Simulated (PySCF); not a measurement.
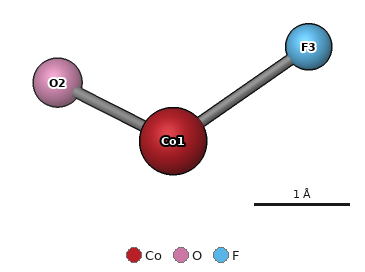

Fig. 1: The structure (ball-and-stick view, seen at a tilt; atoms are numbered from 1 in the order of the input). Sticks mark near contacts. Bond lengths as drawn: Co–F 1.75 Å and Co–O 1.60 Å.

# CoOF: single-point calculation

The run: single-point calculation of CoOF. Method and program: RKS-based PBE0, Co def2-TZVP, O def2-TZVP, F def2-TZVP; non-relativistic Hamiltonian; density fitting (PySCF 2.14.0).

## Input
```python
from pyscf import gto, scf, dft
mol = gto.M(atom='''
Co     0.000000     0.000000     0.000000
O     -1.310600     0.000000     0.917700
F      1.433500     0.000000     1.003800''',
    basis={'Co': 'def2-TZVP', 'O': 'def2-TZVP', 'F': 'def2-TZVP'},
    charge=0, spin=0)
mf = dft.RKS(mol, xc='PBE0')
mf.grids.atom_grid = (50, 194)
aux = {'Co': 'def2-universal-JKFIT', 'O': 'def2-universal-JKFIT', 'F': 'def2-universal-JKFIT'}
mf = mf.density_fit(auxbasis=aux)
mf.conv_tol = 1e-08
mf.diis_space = 10
mf.max_cycle = 60
mf.init_guess = 'minao'
mf.verbose = 4
mf.kernel()
```

The script is an equivalent of the set-up of the self-consistent field. The run itself was carried out by a driver, which started from the orbitals of the step before it where there was one and computed the further properties.

Command:
```bash
OMP_NUM_THREADS=2 python axn.py task.json out
```

## Output
```
init E= -1556.49196462031
  HOMO = 0.19615949687114  LUMO = 0.201554047698945  gap/eV = 0.14679
cycle= 1 E= -1541.16223927045  delta_E= 15.3  |g|= 8.02  |ddm|= 9.66
  HOMO = -1.22824221786097  LUMO = -1.06280902164701  gap/eV = 4.50167
cycle= 2 E= -1492.30149485949  delta_E= 48.9  |g|= 19.1  |ddm|= 17.1
  HOMO = -0.836108735401652  LUMO = -0.744192828813956  gap/eV = 2.50116
cycle= 3 E= -1538.56238022897  delta_E= -46.3  |g|=   12  |ddm|=   11
  HOMO = -0.676979722269074  LUMO = -0.4898838667321  gap/eV = 5.09114
cycle= 4 E= -1534.87479327053  delta_E= 3.69  |g|= 10.6  |ddm|= 4.34
  HOMO = -0.598226918411832  LUMO = -0.446643484079887  gap/eV = 4.12480
cycle= 5 E= -1542.80545692296  delta_E= -7.93  |g|= 9.44  |ddm|=    4
  HOMO = -0.689604725846102  LUMO = -0.64084192139335  gap/eV = 1.32690
cycle= 6 E= -1546.44735214696  delta_E= -3.64  |g|= 7.94  |ddm|= 6.73
  HOMO = -0.494491090070164  LUMO = -0.468803740989836  gap/eV = 0.69899
cycle= 7 E= -1550.8747296077  delta_E= -4.43  |g|= 6.71  |ddm|= 2.34
  HOMO = -0.508780642046353  LUMO = -0.494966461384191  gap/eV = 0.37590
cycle= 8 E= -1550.44582007418  delta_E= 0.429  |g|= 6.43  |ddm|=  2.2
  HOMO = -0.536806199341966  LUMO = -0.521585614042956  gap/eV = 0.41417
cycle= 9 E= -1553.33841304504  delta_E= -2.89  |g|= 5.67  |ddm|= 0.916
  HOMO = -0.507475049508563  LUMO = -0.477120325054123  gap/eV = 0.82599
cycle= 10 E= -1553.66612085067  delta_E= -0.328  |g|= 5.45  |ddm|= 0.378
  HOMO = -0.574210664524268  LUMO = -0.540056522400044  gap/eV = 0.92938
cycle= 11 E= -1554.40283545851  delta_E= -0.737  |g|= 5.11  |ddm|= 1.14
  HOMO = 0.258061007334775  LUMO = 0.268162553280211  gap/eV = 0.27488
cycle= 12 E= -1535.69400647745  delta_E= 18.7  |g|= 8.59  |ddm|= 33.1
  HOMO = -0.445310926579253  LUMO = -0.387255535717454  gap/eV = 1.57977
cycle= 13 E= -1553.20812878979  delta_E= -17.5  |g|= 5.39  |ddm|= 33.1
  HOMO = -0.434276282096413  LUMO = -0.361605780412379  gap/eV = 1.97747
cycle= 14 E= -1552.76012313976  delta_E= 0.448  |g|= 5.55  |ddm|= 0.255
  HOMO = -0.419753574360207  LUMO = -0.345755566010052  gap/eV = 2.01359
cycle= 15 E= -1552.64871355683  delta_E= 0.111  |g|= 5.57  |ddm|= 0.119
  HOMO = -0.382242040822419  LUMO = -0.321010993066357  gap/eV = 1.66618
cycle= 16 E= -1552.90328571717  delta_E= -0.255  |g|= 5.36  |ddm|= 0.227
  HOMO = -0.370889899850641  LUMO = -0.323665254731283  gap/eV = 1.28505
cycle= 17 E= -1552.90119310611  delta_E= 0.00209  |g|= 5.35  |ddm|= 0.354
  HOMO = -0.367998192206921  LUMO = -0.317051736230523  gap/eV = 1.38632
cycle= 18 E= -1552.82836241853  delta_E= 0.0728  |g|= 5.38  |ddm|=  0.3
  HOMO = -0.472626525632962  LUMO = -0.412637713806913  gap/eV = 1.63238
cycle= 19 E= -1554.21468753266  delta_E= -1.39  |g|= 4.89  |ddm|= 0.886
  HOMO = -0.442851168791221  LUMO = -0.382541266387658  gap/eV = 1.64112
cycle= 20 E= -1556.0007504684  delta_E= -1.79  |g|= 3.49  |ddm|= 0.876
  HOMO = -0.381062184773953  LUMO = -0.31211967389621  gap/eV = 1.87602
cycle= 21 E= -1556.57064472116  delta_E= -0.57  |g|= 2.64  |ddm|= 0.759
  HOMO = -0.346062772041412  LUMO = -0.268449092205294  gap/eV = 2.11198
cycle= 22 E= -1557.04594860105  delta_E= -0.475  |g|= 1.69  |ddm|= 0.797
  HOMO = -0.265061909479451  LUMO = -0.151440294755893  gap/eV = 3.09180
cycle= 23 E= -1557.0476086596  delta_E= -0.00166  |g|= 1.59  |ddm|= 0.975
  HOMO = -0.284180253920028  LUMO = -0.166422779255919  gap/eV = 3.20434
cycle= 24 E= -1557.39790504515  delta_E= -0.35  |g|= 0.251  |ddm|= 0.59
  HOMO = -0.307438381683708  LUMO = -0.186781423417973  gap/eV = 3.28324
cycle= 25 E= -1557.40723985324  delta_E= -0.00933  |g|= 0.102  |ddm|= 0.147
  HOMO = -0.303995079651203  LUMO = -0.181302991136554  gap/eV = 3.33862
cycle= 26 E= -1557.40921526375  delta_E= -0.00198  |g|= 0.011  |ddm|= 0.0575
  HOMO = -0.303861733002761  LUMO = -0.180131044030614  gap/eV = 3.36688
cycle= 27 E= -1557.4094721127  delta_E= -0.000257  |g|= 0.0189  |ddm|= 0.0388
  HOMO = -0.304217874314522  LUMO = -0.180080783379871  gap/eV = 3.37794
cycle= 28 E= -1557.40972043668  delta_E= -0.000248  |g|= 0.00998  |ddm|= 0.0443
  HOMO = -0.304596216946416  LUMO = -0.180219920044487  gap/eV = 3.38445
cycle= 29 E= -1557.4098656952  delta_E= -0.000145  |g|= 0.00355  |ddm|= 0.0452
  HOMO = -0.304823396188088  LUMO = -0.180326206147466  gap/eV = 3.38774
cycle= 30 E= -1557.40991151202  delta_E= -4.58e-05  |g|= 0.00443  |ddm|= 0.0316
  HOMO = -0.304963703890943  LUMO = -0.180448020892981  gap/eV = 3.38824
cycle= 31 E= -1557.40992259703  delta_E= -1.11e-05  |g|= 0.00191  |ddm|= 0.0163
  HOMO = -0.304939742334206  LUMO = -0.180420267026388  gap/eV = 3.38835
cycle= 32 E= -1557.4099239206  delta_E= -1.32e-06  |g|= 0.00033  |ddm|= 0.00392
  HOMO = -0.304942414607167  LUMO = -0.180412950475548  gap/eV = 3.38862
cycle= 33 E= -1557.40992419794  delta_E= -2.77e-07  |g|= 0.000564  |ddm|= 0.00166
  HOMO = -0.304938686635392  LUMO = -0.180416888256161  gap/eV = 3.38841
cycle= 34 E= -1557.40992448003  delta_E= -2.82e-07  |g|= 0.000125  |ddm|= 0.0019
  HOMO = -0.304916640996495  LUMO = -0.18038751815757  gap/eV = 3.38861
cycle= 35 E= -1557.40992456091  delta_E= -8.09e-08  |g|= 0.000152  |ddm|= 0.00157
  HOMO = -0.304922451937994  LUMO = -0.180396546794863  gap/eV = 3.38852
cycle= 36 E= -1557.40992456721  delta_E= -6.31e-09  |g|= 1.44e-05  |ddm|= 0.00033
  HOMO = -0.304919446251586  LUMO = -0.180393287047709  gap/eV = 3.38853
```

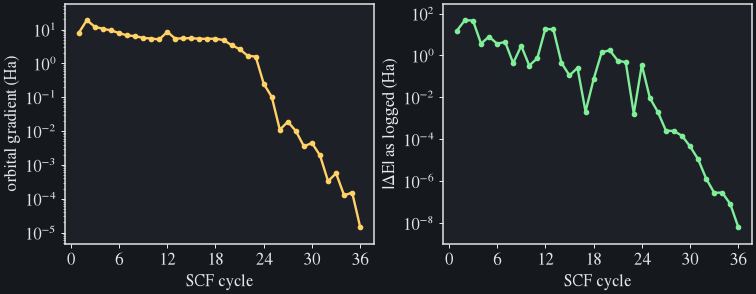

Fig. 2: Convergence of the self-consistent field: orbital gradient and size of the energy change against the SCF cycle. The residual lingers near 6 from about step 1 to 19 before it falls again.

```
Extra cycle  E= -1557.40992456698  delta_E= 2.28e-10  |g|= 5.51e-05  |ddm|= 2.83e-05
converged SCF energy = -1557.40992456698
```

## Results in brief

| quantity | value |
| --- | --- |
| outcome | converged |
| SCF energy | −1557.409925 hartree |
| hardware | 2 threads of Arm Neoverse V1, 24 GiB of memory available, shared host |
| wall time | 12 s (CPU time 22 s) |
| peak memory | 0.4 GiB |

## Remarks

The run takes a singlet; with an open-shell metal another spin state may lie lower.
